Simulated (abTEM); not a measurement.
# PdTe seen along [100] in a scanning transmission electron microscope

PdTe, hexagonal, space group P6₃/mmc (No. 194), with a = 3.711 Å and c = 7.333 Å. Multislice simulation (abTEM) with 100 keV electrons focused to a probe of 21 mrad half-angle, through 30 Å of crystal along [100], averaged over 2 snapshots of vibrating atoms. The potential is that of free atoms plus the change by bonding from a density by PBE in GPAW (a 450 eV cutoff and 7 × 7 × 3 k-points). The annular bright-field detector collects from 10 to 21 mrad. Columns that are equal by symmetry are averaged. Symbols in the lower left quarter mark the atom columns.

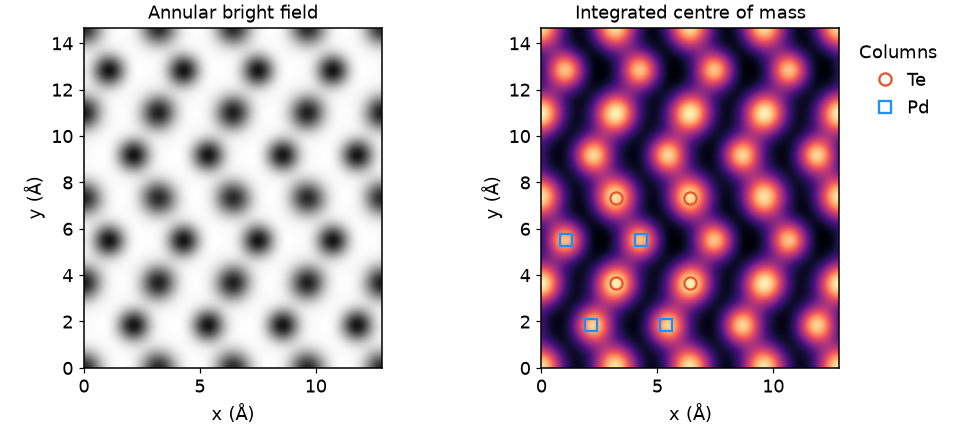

In the annular bright field atoms are dark: the Pd column lies about 65 % under the open gap and Te about 58 %. The integrated centre-of-mass signal is built from the deflection of the beam and is bright on the atoms; here the Te column is the brightest and Pd the faintest of the columns.

The run (abTEM, STEM image, TePd) took 18 s on 1 thread of Arm Neoverse V1, shared host.
